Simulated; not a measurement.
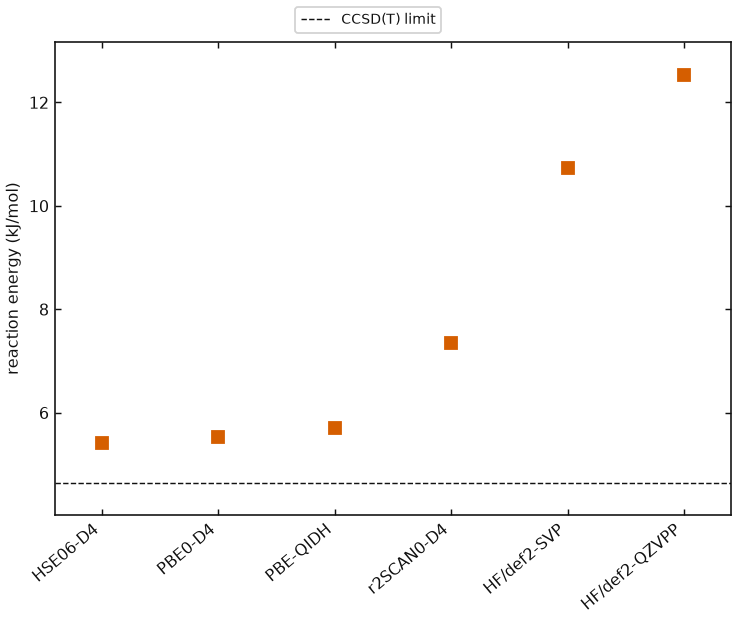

Electronic reaction energy of C₂H₇GaO (CC[O][GaH2]) + CH₅N (CN) → CH₆GaN (C[NH][GaH2]) + C₂H₆O (CCO) (SMILES in brackets) at several levels (functionals in def2-TZVPP unless a basis is named), isolated molecules at PBE0-D4 triple-zeta geometries, minima by their frequencies, no zero-point or thermal terms. The line is frozen-core CCSD(T) at the basis limit (MP2 extrapolated from triple and quadruple zeta, plus CCSD(T) less MP2 in a smaller set). PBE-QIDH holds a correlation term that converges slowly with the basis, so part of the distance to the limit is basis error. No dispersion term is added to PBE-QIDH. The distance of HF/def2-SVP to the limit includes basis error.

Question: What range do the values span, the line included?

Answer: From 4.6 kJ/mol (CCSD(T) limit) to 12.5 kJ/mol (HF/def2-QZVPP).

Question: Which level comes closest to the line (CCSD(T) limit), and which misses most?

Answer: Closest HSE06-D4 (5.4 kJ/mol), against 4.6 kJ/mol; farthest HF/def2-QZVPP (12.5 kJ/mol).

Caveats: no scalar relativity up to krypton; outer-core shells are correlated without core-valence functions, which makes the correlated values less sure; one conformer of each flexible molecule.
